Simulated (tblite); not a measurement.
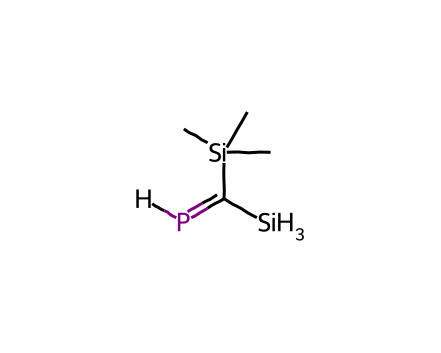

(Drawn from a calculation with tblite.)

A structural formula.

Question: Write the SMILES.

Answer: [H]/P=C(/[SiH3])[Si](C)(C)C

Question: What is the molecular formula?

Answer: C4H13PSi2.

Question: An optimisation with GFN2-xTB gave a structure of which point group?

Answer: Cs. Other conformers may differ.

Time and hardware: the GFN2-xTB harmonic vibrations run behind this (20 atoms in its input) needed 1.7 s of wall time on one thread of Arm Neoverse N1, with a peak memory of 0.18 GiB. The host was shared, so the time is rough.
